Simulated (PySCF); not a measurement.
**Excited-state calculation of CH12B2N2Si**

System: CH12B2N2Si, SMILES [SiH3]C[BH-]1[NH2+][BH2-][NH2+]1.
Method: TDDFT PBE0/def2-SVPD, vertical, gas phase, core orbitals frozen in the response (PySCF 2.14.0).

The geometry comes from this level: GFN2-xTB.

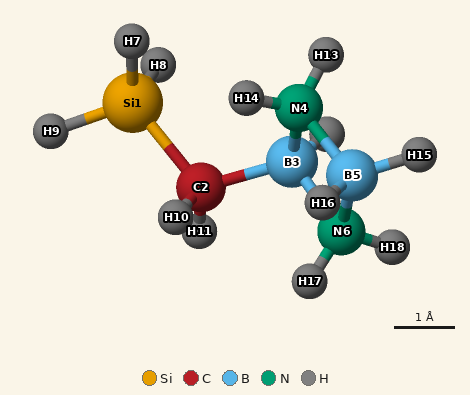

Fig. 1: The input geometry (ball-and-stick view, seen at an oblique angle; atoms are numbered from 1 in the order of the input). Bond lengths as drawn: B–C 1.62 Å, B–H 1.19 Å, B–N 1.59 Å, C–H 1.09 Å, C–Si 1.89 Å, H–N 1.01 Å and H–Si 1.47 Å.

### The input
```
{"job": {"kind": "uv", "xc": "PBE0", "basis": "def2-SVPD", "nstates": 6, "ntriplets": 2}, "charge": 0, "multiplicity": 1}
Si     2.621012    -0.008996    -0.022488
C      0.958248     0.087389    -0.920512
B     -0.271750    -0.623927    -0.149279
N     -0.639936     0.129213     1.198387
B     -2.074417     0.438476     0.590202
N     -1.681679    -0.245720    -0.790313
H      2.519017     0.591675     1.320069
H      3.066480    -1.395981     0.133047
H      3.648798     0.737672    -0.760675
H      0.728372     1.141737    -1.105126
H      1.087422    -0.363170    -1.908050
H     -0.168759    -1.797119     0.007550
H     -0.635115    -0.441755     2.032643
H     -0.073096     0.947994     1.377844
H     -2.931416    -0.161644     1.150786
H     -2.275757     1.603374     0.472912
H     -1.626194     0.395159    -1.571885
H     -2.259987    -1.028060    -1.066769
```

The first line tells a small driver script what to run in PySCF; the rest is the geometry in Å.

Machine: 1 CPU thread, shared host.

Launched with:
```bash
OMP_NUM_THREADS=1 python <driver script> task.json out
```

### The program's output
```
coarse grid: 14448 points
cycle   1  E = -493.4035991628  dE =  3.613e-01  |g| = 4.815e-01  |ddm| = 6.297e+00
cycle   2  E = -493.3874559911  dE =  1.614e-02  |g| = 5.554e-01  |ddm| = 1.912e+00
cycle   3  E = -493.4698366618  dE = -8.238e-02  |g| = 5.738e-02  |ddm| = 9.751e-01
cycle   4  E = -493.4707131535  dE = -8.765e-04  |g| = 1.992e-02  |ddm| = 1.662e-01
cycle   5  E = -493.4708112183  dE = -9.806e-05  |g| = 4.305e-03  |ddm| = 4.799e-02
cycle   6  E = -493.4708149547  dE = -3.736e-06  |g| = 1.805e-03  |ddm| = 1.140e-02
final grid: 132000 points
cycle   7  E = -493.5228706398  dE = -5.414e-05  |g| = 8.625e-03  |ddm| = 1.760e-01
cycle   8  E = -493.5228578410  dE =  1.280e-05  |g| = 1.128e-02  |ddm| = 2.941e-02
cycle   9  E = -493.5228896923  dE = -3.185e-05  |g| = 4.437e-04  |ddm| = 1.548e-02
cycle  10  E = -493.5228897390  dE = -4.671e-08  |g| = 1.680e-04  |ddm| = 1.316e-03
cycle  11  E = -493.5228897455  dE = -6.437e-09  |g| = 4.856e-05  |ddm| = 4.170e-04
cycle  12  E = -493.5228897461  dE = -5.950e-10  |g| = 1.287e-05  |ddm| = 1.257e-04
```

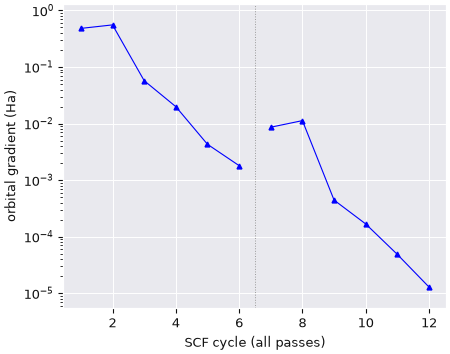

Fig. 2: Convergence of the self-consistent field: orbital gradient against the SCF cycle. The dotted line marks the change from a coarse to the final integration grid. The first 6 cycles use a coarse grid, the final grid takes over at cycle 7, and the field converges after 12 cycles in all.

```
converged SCF energy = -493.5228897461

Static polarisability (au): isotropic 85.936, principal 77.565 79.417 100.825

Singlet excitations
state   eV       nm        f      main configurations
  1   7.0151    176.7   0.01104   H->L 0.98
  2   7.2734    170.5   0.01064   H-1->L 0.97
  3   7.4214    167.1   0.01415   H->L+1 0.94
  4   7.6378    162.3   0.00478   H-2->L 0.81, H->L+2 0.09
  5   7.7020    161.0   0.00470   H-1->L+1 0.89
  6   7.8168    158.6   0.00702   H->L+2 0.74, H-2->L 0.10

Triplet excitations (Tamm-Dancoff, eV): 6.8315 7.0961
```

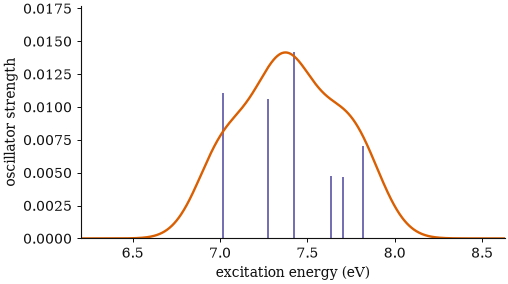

Fig. 3: Computed excitations as sticks (degenerate states added up, dark ones marked on the axis), with a Gaussian envelope of 0.35 eV full width at half maximum, scaled to the tallest. Of the 6 states the lowest lies at 7.02 eV (f = 0.011); the strongest line is at 7.42 eV, or 167 nm (f = 0.014).

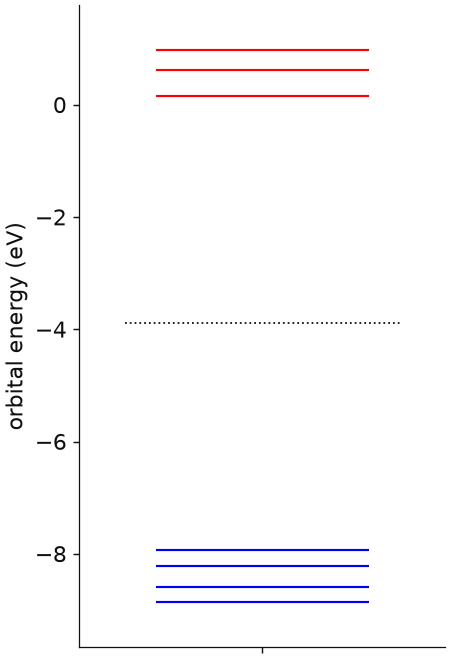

Fig. 4: Orbital energies near the frontier; the dotted line parts filled from empty levels, and levels within 0.02 eV of each other stand side by side. Highest filled −7.93 eV, lowest empty 0.16 eV, 8.09 eV apart.

### Summary

```csv
quantity,value
outcome,converged
total energy,−493.522890 hartree
HOMO,−7.93 eV
LUMO,0.16 eV
dipole moment,0.93 D
mean polarisability,85.94 a.u.
lowest singlet excitation,7.02 eV
wall time,32 s
peak memory,1 GiB
```

Hardware: one thread of Arm Neoverse V1. The machine was shared with other jobs.
